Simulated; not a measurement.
**Single-point calculation of Al$_{2}$H$_{4}$Br$_{2}$**

- system: Al$_{2}$H$_{4}$Br$_{2}$
- method: RKS wPBEh/pcseg-2

The geometry comes from this level: PBE0-D4/def2-TZVP.

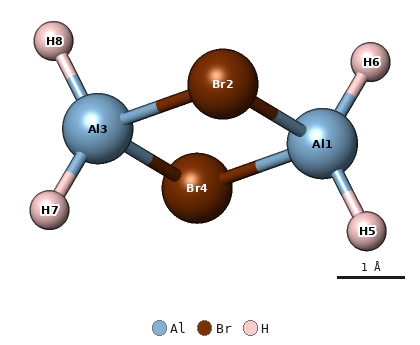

**Figure 1.** The structure (ball-and-stick view, seen at a tilt; atoms are numbered from 1 in the order of the input). Sticks mark near contacts. Bond lengths as drawn: Al–Br 2.46 Å and Al–H 1.57 Å.

The input
```yaml
crystal:
  periodic: [false, false, false]
  atoms:
    - {symbol: Al, position_ang: [-0.756826, 1.488660, -0.271106]}
    - {symbol: Br, position_ang: [1.346385, 0.836403, 0.833900]}
    - {symbol: Al, position_ang: [0.756758, -1.488683, 0.271076]}
    - {symbol: Br, position_ang: [-1.345568, -0.836285, -0.835494]}
    - {symbol: H, position_ang: [-0.384859, 2.226574, -1.610209]}
    - {symbol: H, position_ang: [-1.752481, 1.976771, 0.845534]}
    - {symbol: H, position_ang: [1.752785, -1.978144, -0.844475]}
    - {symbol: H, position_ang: [0.383805, -2.225275, 1.610784]}
basis:
  gaussian: {orbitals: pcseg-2}
hamiltonian: {xc: {name: wPBEh}}
scf: {lower_state_search: light}
charge: 1
output: {forces: true}
```

Run on 4 threads of Arm Neoverse V2, 23 GiB of memory available, shared host.

Command:
```bash
dft run in.yaml --threads 4 --pin off --events-out ev --progress --plain --max-ram 10444MiB
```

Log
```
Error: YAML parse error: error: line 16 column 1: unknown field `charge`, expected one of crystal, accuracy, basis, kpoints, hamiltonian, magnetization, projection, total_charge, correlation, batch, efield, external_charges, scf, relax, neb, saddle, md, ramp, phonons, dielectric, real_time, elastic, magnetic_configurations, gw, evaluate, workflow, output, checkpoint, execution
  --> <input>:16:1
   |
14 | hamiltonian: {xc: {name: wPBEh}}
15 | scf: {lower_state_search: light}
16 | charge: 1
   | ^ unknown field `charge`, expected one of crystal, accuracy, basis, kpoints, hamiltonian, magnetization, projection, total_charge, correlation, batch, efield, external_charges, scf, relax, neb, saddle, md, ramp, phonons, dielectric, real_time, elastic, magnetic_configurations, gw, evaluate, workflow, output, checkpoint, execution
17 | output: {forces: true}
   |
```

Outcome

| quantity | value |
| --- | --- |
| outcome | refused by the program |

What went wrong

The input was spoiled on purpose: key. The program refused the input: “YAML parse error: error: line 16 column 1: unknown field `charge`, expected one of crystal, accuracy, basis, kpoints, hamiltonian, magnetization, projection, total_charge, correlation, batch, efield, external_charges, scf, relax, neb, saddle, md, ramp, phonons, dielectric, real_time, elastic, magnetic_configurations, …”

Time and hardware: the run behind this (8 atoms in its input) lasted 0.05 s of wall time on 4 threads of Arm Neoverse V2. The machine was shared with other jobs. The program was a development build.
